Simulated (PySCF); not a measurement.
## NMR shielding calculation of C₅H₈O₃

- system: C₅H₈O₃, SMILES CC(=O)C1OCCO1
- method: GIAO PBE0/pcSseg-1 NMR shielding, non-relativistic, gas phase (PySCF 2.14.0)

The run did not end well. The geometry comes from this level: GFN2-xTB.

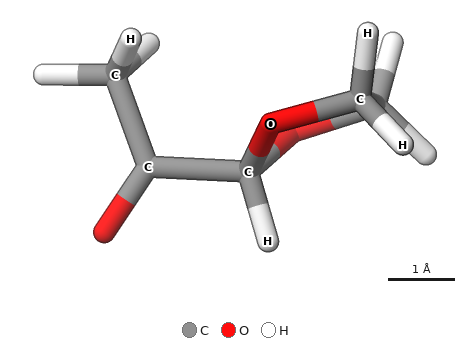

*The structure as given in the input (stick view, seen at a tilt).*

Bond lengths as drawn: C–C 1.49 to 1.55 Å, C–H 1.09 to 1.11 Å and C–O 1.20 to 1.41 Å.

Input:
```
{"job": {"kind": "nmr", "xc": "PBE0", "basis": "pcSseg-1", "pop": false, "scf": {"max_cycle": 1}}, "charge": 0, "multiplicity": 1}
C      2.168834     0.347728     0.863652
C      1.645547    -0.000609    -0.489854
O      2.306241    -0.153624    -1.479117
C      0.113186    -0.158725    -0.527639
O     -0.289507    -1.161943     0.367603
C     -1.632867    -0.872279     0.699971
C     -1.781748     0.636197     0.395064
O     -0.509111     1.020469    -0.087726
H      1.704015     1.278975     1.182751
H      1.868284    -0.431650     1.561785
H      3.249708     0.447593     0.844128
H     -0.208632    -0.406623    -1.559924
H     -2.317563    -1.469912     0.086278
H     -1.775911    -1.116622     1.753479
H     -2.549664     0.814010    -0.367202
H     -1.998410     1.235958     1.280307
```

The first line tells a small driver script what to run in PySCF; the rest is the geometry in Å.

Machine: 1 CPU thread, shared host.

Launched with:
```bash
OMP_NUM_THREADS=1 python <driver script> task.json out
```

The program's output:
```
final grid: 132640 points
cycle   1  E = -420.2818693108  dE =  1.374e+00  |g| = 1.026e+00  |ddm| = 3.538e+00
SCF not converged, last energy = -420.2818693108
```

Outcome:

```json
{"quantity": "outcome", "value": "not converged"}
{"quantity": "total energy", "value": "−420.281869 hartree"}
{"quantity": "HOMO", "value": "−8.45 eV"}
{"quantity": "LUMO", "value": "−2.97 eV"}
{"quantity": "dipole moment", "value": "7.14 D"}
{"quantity": "wall time", "value": "3.5 s"}
{"quantity": "peak memory", "value": "0.71 GiB"}
```

Diagnosis:

Some settings of this run were drawn to be unusual or wrong. The run did not converge. At least one of its steps failed, so the values that rest on that step are not results.

Hardware used: one thread of Arm Neoverse V2. The machine was shared with other jobs.
